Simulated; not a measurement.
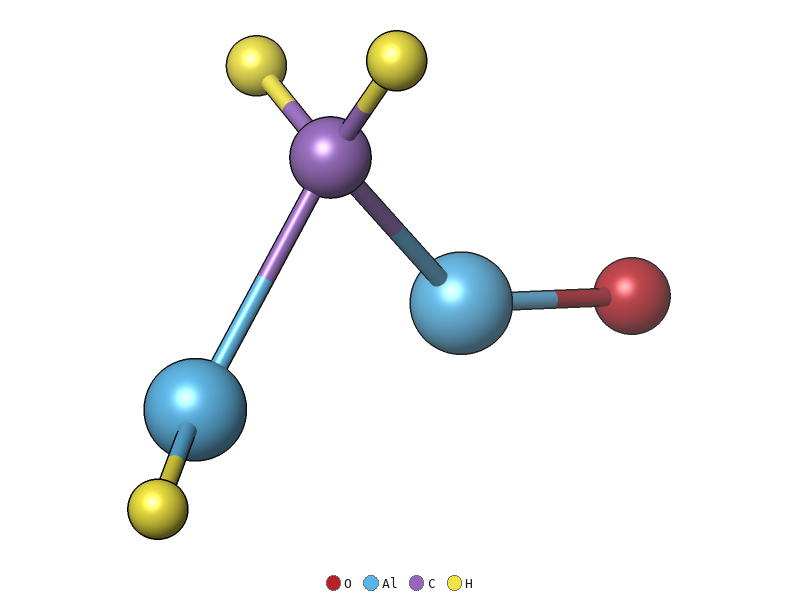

State: charge −1, singlet. The computed structure is the end point of a PBE0-D4/def2-TZVPD optimisation. No frequency run is at hand to confirm it as a minimum. Level of theory: RKS PBE0-D4/def2-TZVPPD.

What is the HOMO energy (Kohn–Sham orbital)?

Answer. −1.05 eV.

What is the dispersion correction?

Answer. −12.6 kJ/mol.

A run of the PBE0-D4/def2-TZVPPD calculation behind this (7 atoms in its input) took 3.9 s of wall time on 2 threads of Arm Neoverse V2. The host was shared, so the time is rough. The program was a development build.
